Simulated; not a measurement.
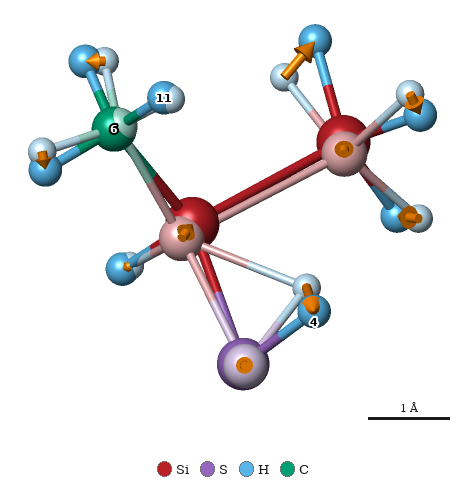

This is a relaxation of CH₈SSi₂ (started from a transition state, displaced along its imaginary mode). The starting structure is drawn faded, the final one solid; orange arrows show the displacements, at their true length. The two geometries are superimposed by the best rigid fit.

A ball-and-stick model, seen at a tilt.

Theory: RKS PBE0-D4/def2-TZVP.

Input
```yaml
crystal:
  periodic: [false, false, false]
  atoms:
    - {symbol: Si, position_ang: [-0.479399, -0.230764, -0.794042]}
    - {symbol: Si, position_ang: [1.672616, 0.276953, 0.269118]}
    - {symbol: S, position_ang: [-0.279505, -2.271251, -1.217111]}
    - {symbol: H, position_ang: [0.727515, -1.418589, -0.585933]}
    - {symbol: H, position_ang: [-0.380850, 0.686173, -1.942198]}
    - {symbol: C, position_ang: [-1.684089, 0.286210, 0.500151]}
    - {symbol: H, position_ang: [1.837112, -0.272439, 1.649912]}
    - {symbol: H, position_ang: [1.411273, 1.732102, 0.330619]}
    - {symbol: H, position_ang: [2.938686, 0.028684, -0.490943]}
    - {symbol: H, position_ang: [-2.707787, 0.149681, 0.152078]}
    - {symbol: H, position_ang: [-1.542363, -0.308021, 1.405491]}
    - {symbol: H, position_ang: [-1.513109, 1.341261, 0.722858]}
basis:
  gaussian: {orbitals: def2-TZVP}
hamiltonian: {xc: pbe0, dispersion: d4}
relax: {f_tol: 0.005, max_steps: 200}
```

Launched with:
```bash
dft run in.yaml --threads 4 --pin off --events-out ev --progress --plain --max-ram 9574MiB
```

Question: Which element moves most?

Answer: Hydrogen: up to 1.36 Å, against 0.30 Å for silicon.

Question: Describe the change and its energy.

Answer: Over 15 accepted moves (16 points after the start) the energy falls by 1.471 eV. The largest force component goes from 1.9 to 0.0011 eV/Å. The line search rejected the trial step at point 12 of the run, counted from 0. H4 moves most after the best rigid fit: 1.36 Å. Largest moves by element: H 1.36 Å, Si 0.30 Å, S 0.23 Å, C 0.07 Å. Among the contacts that change: Si2–H4 2.121 → 3.519 Å, Si1–H4 1.706 → 2.631 Å, S3–H4 1.463 → 1.344 Å, Si1–Si2 2.453 → 2.340 Å. Bond angles that change, for instance: Si1–S3–H4 53.9° → 94.9°, Si1–Si2–H8 93.8° → 111.8°, S3–Si1–H5 116.3° → 103.0°. Among other motions, groups turn about Si1–S3 by about 55°.

Cost: the PBE0-D4/def2-TZVP run behind this (12 atoms in its input) took 43 s of wall time on 4 threads of Arm Neoverse V2. The host was shared with other jobs. The program was a development build.
